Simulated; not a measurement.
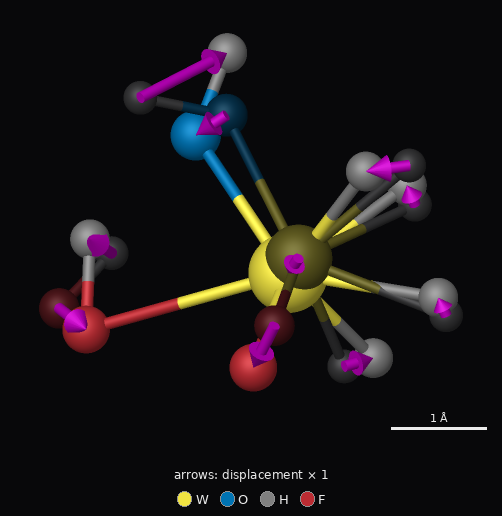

This is a relaxation of WH₆OF₂. The starting structure is drawn faded, the final one solid; purple arrows show the displacements, at their true length. The two geometries are superimposed by the best rigid fit.

Style: ball-and-stick. Shown at a tilt.

The run was meant to prepare an end point of a later path (reaction) calculation, from a guessed geometry; whether the relaxed structure still is that end point isn't judged here.

Level of theory: RKS PBE-D4/def2-SVP.

Input
```yaml
crystal:
  periodic: [false, false, false]
  atoms:
    - { symbol: W, position_ang: [-0.270815, 0.082419, 0.162283] }
    - { symbol: O, position_ang: [0.543887, -0.405152, 1.858331] }
    - { symbol: H, position_ang: [-0.020035, -0.084209, 2.597229] }
    - { symbol: H, position_ang: [1.074366, -0.853347, -0.227816] }
    - { symbol: H, position_ang: [0.895044, 0.935157, -0.721421] }
    - { symbol: F, position_ang: [-2.064998, 0.37802, -0.398671] }
    - { symbol: H, position_ang: [-0.53356, -1.521535, -0.212313] }
    - { symbol: H, position_ang: [-0.083552, -0.432177, -1.424412] }
    - { symbol: F, position_ang: [0.5507, 2.360276, 2.006424] }
    - { symbol: H, position_ang: [1.206863, 1.694147, 2.043765] }
basis:
  gaussian: { orbitals: def2-SVP }
hamiltonian:
  xc: pbe
  dispersion: d4
relax:
  f_tol: 0.03
  max_steps: 50
```

Command:
```bash
dft run input.yaml --threads 2 --pin off --max-ram 3072MiB --backend cpu --events-out ev --progress --plain --runs-dir out
```

Which element moves most?

Hydrogen: up to 1.28 Å, against 0.68 Å for fluorine.

What did the optimiser do to the structure, and how much energy did it gain?

Over 30 accepted moves (37 points after the start) the energy falls by 85.4 kJ/mol. The largest force component goes from 0.4 to 0.024 eV/Å. The line search rejected the trial steps at points 6, 13, 15, 20, 23, 30, 34 of the run, counted from 0. The atom that moves furthest after the best rigid fit is H3 (1.28 Å). Largest moves by element: H 1.28 Å, F 0.68 Å, O 0.41 Å, W 0.28 Å. Near-neighbour distances that change, for instance: W1–F9 3.044 → 2.362 Å, W1–H10 2.885 → 2.389 Å, F9–H10 0.936 → 0.990 Å, W1–O2 1.944 → 1.955 Å. New bonds form, among them: W1–F9 (3.04 → 2.36 Å). Bond angles that change, for instance: W1–O2–H3 109.5° → 128.9°, O2–W1–H5 107.0° → 110.7°, O2–W1–H4 74.2° → 77.6°. Among other motions, groups turn about W1–O2 by about 160°. Cost: 88 s on 2 threads of Arm Neoverse V1, with other jobs on the host, peak memory 0.14 GiB.

Limits of the set-up: the start holds two separate molecules, 2.2 Å apart at their closest, whose relative position is a soft coordinate.
